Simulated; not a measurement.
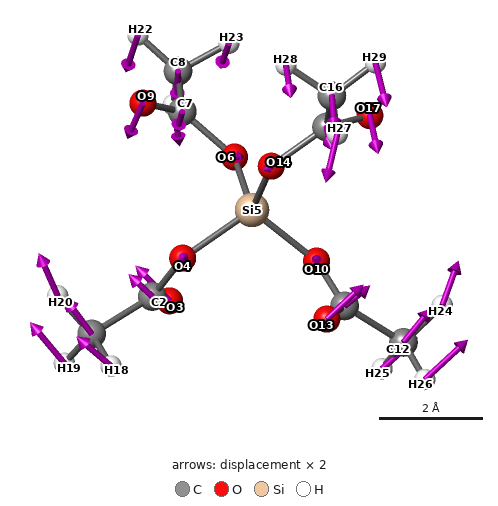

This is a relaxation of C$_{8}$H$_{12}$O$_{8}$Si (coarse preliminary run). The starting structure is drawn; purple arrows show the displacements, magnified 2 times. The two geometries are superimposed by the best rigid fit.

A ball-and-stick model, seen at a tilt.

The start comes from a force field.

Method: RKS PBE-D4/def2-SVP. Set-up: force threshold 0.03 eV/Å; at most 200 steps.

What did the optimiser do to the structure, and how much energy did it gain?

Answer. The energy falls by 86.3 kJ/mol in 16 geometry steps. The largest force component goes from 3.7 to 0.005 eV/Å. The forces were under the threshold at step 8 (counted from 0), but the run went on from there. The largest moves after the best rigid fit, 0.59 Å, are those of H atoms. By element the largest moves are H 0.59 Å, O 0.50 Å, C 0.47 Å, Si 0.01 Å. Some distances before and after: C–C 1.563 → 1.503 Å, C–H 1.055 → 1.109 Å, C–O 1.267 → 1.214 Å, C–O 1.319 → 1.372 Å. Bond angles that change, for instance: O–C–O 130.3° → 122.3°, O–Si–O 107.8° → 101.1°, O–Si–O 107.3° → 101.1°.

Time and hardware: the run behind this (29 atoms in its input) took 27 s of wall time on one NVIDIA H100 GPU, with 11 threads (processor not recorded). The program was a development build.
